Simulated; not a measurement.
# CH4S2Si: single point from an input written key by key

Wanted for CH4S2Si: a single point from an input written key by key. SMILES: CS[Si]S.

Program: an electronic-structure code through its Python package. Level of theory: Hartree-Fock/def2-SVP. These are calculated values, not measurements.

### Step 1. The system

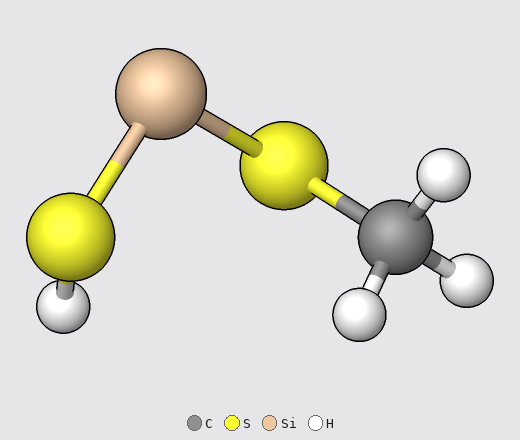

The starting structure, viewed from a chosen angle; carbon grey, sulfur yellow, silicon light orange, hydrogen white.

No structure file is read: the coordinates are typed or built in the script.

### Step 2. Script

File deck.py:

```python
# -*- coding: utf-8 -*-
"""CH4S2Si through the session interface."""

import dft as az

deck = {
    "crystal": {
        "periodic": [False, False, False],
        "atoms": [
            {"symbol": "C", "position_ang": [0.2106, 1.2279, -0.3026]},
            {"symbol": "S", "position_ang": [-0.35, 0.494, 1.2349]},
            {"symbol": "Si", "position_ang": [0.7278, -1.3426, 1.2676]},
            {"symbol": "S", "position_ang": [-0.0012, -2.5907, -0.2442]},
            {"symbol": "H", "position_ang": [-0.3323, 2.2354, -0.4267]},
            {"symbol": "H", "position_ang": [-0.1235, 0.672, -1.1723]},
            {"symbol": "H", "position_ang": [1.2701, 1.439, -0.3255]},
            {"symbol": "H", "position_ang": [-1.3092, -2.192, -0.0869]},
        ],
    },
    "basis": {"gaussian": {"orbitals": "def2-SVP"}},
    "hamiltonian": {"xc": "hf"},
}
session = az.Session.from_dict(deck)
rep = session.plan(threads=1).execute().report

for key in ("converged", "free_energy_ev", "reference_energy_ev", "n_frozen", "n_occupied", "n_virtual"):
    print(f"{key:22s} {rep[key]}")
symbols = ["C", "S", "Si", "S", "H", "H", "H", "H"]
```

### Step 3. Launch

The run is started by

```bash
$ python deck.py
```

What it wrote:

```text
converged              True
free_energy_ev         -30580.433990313948
reference_energy_ev    -30580.433990313948
n_frozen               0
n_occupied             [28, 28]
n_virtual              [60, 60]
```

Wall time 1.1 s (1 thread of Arm Neoverse V1, shared host); peak memory 0.19 GiB.

### Step 4. Size and end state of the run

The report of the run holds:

```tsv
item	value
SCF cycles in all	11
orbitals	88
total energy (eV)	-30580.43399
```

### Step 5. Again, from the shell

The engine's input of that run, saved to a file, gives the whole log.

File input.yaml:

```yaml
crystal:
  periodic: [false, false, false]
  atoms:
    - { symbol: C, position_ang: [0.2106, 1.2279, -0.3026] }
    - { symbol: S, position_ang: [-0.35, 0.494, 1.2349] }
    - { symbol: Si, position_ang: [0.7278, -1.3426, 1.2676] }
    - { symbol: S, position_ang: [-0.0012, -2.5907, -0.2442] }
    - { symbol: H, position_ang: [-0.3323, 2.2354, -0.4267] }
    - { symbol: H, position_ang: [-0.1235, 0.672, -1.1723] }
    - { symbol: H, position_ang: [1.2701, 1.439, -0.3255] }
    - { symbol: H, position_ang: [-1.3092, -2.192, -0.0869] }
basis:
  gaussian: { orbitals: def2-SVP }
hamiltonian:
  xc: hf
```

The run is started by

```bash
$ dft run input.yaml --threads 1 --pin off --max-ram 4096MiB --backend cpu --events-out ev --progress --plain --runs-dir out
```

What it wrote:

```text
Warning: RAYON_NUM_THREADS=1 ignored (pool sized by the plan → 1); use --threads N
Engine: dft, aarch64-unknown-linux-gnu
Functional definition: HF
  exchange = exact_x
  correlation = 0
840 factors; integrals over basis functions are off by at most 1.3e-3 eV
mean field evaluation 1: about -30579.0083 eV, gradient 1.9e1 eV
mean field evaluation 2: about -30579.0128 eV, gradient 1.9e1 eV
mean field evaluation 4: about -30580.4010 eV, gradient 2.5e0 eV
mean field evaluation 8: about -30580.4340 eV, gradient 4.5e-4 eV
mean field -30580.43399031 eV, -1123.8102209814 hartree, gradient 1.8e-5 eV, S^2 0.000000; 0 other end points of the search recorded, 0 dependent functions left out
reference -30580.43399031 eV, -1123.8102209814 hartree; 28, 28 occupied and 60, 60 virtual orbitals, 840 factors
Total energy: -30580.43399031 eV, -1123.8102209814 hartree
```

Wall time 1 s (1 thread of Arm Neoverse V1, shared host); peak memory 0.14 GiB.

Script and command line differ by 0.000 meV in the energy.

### Step 6. Outcome

```
    quantity           value
total energy  -30580.4340 eV
```

The run converged in 11 cycles with 88 orbitals. The geometry is a force-field or estimated start, not a minimum of this method, and the basis set is short of its limit.
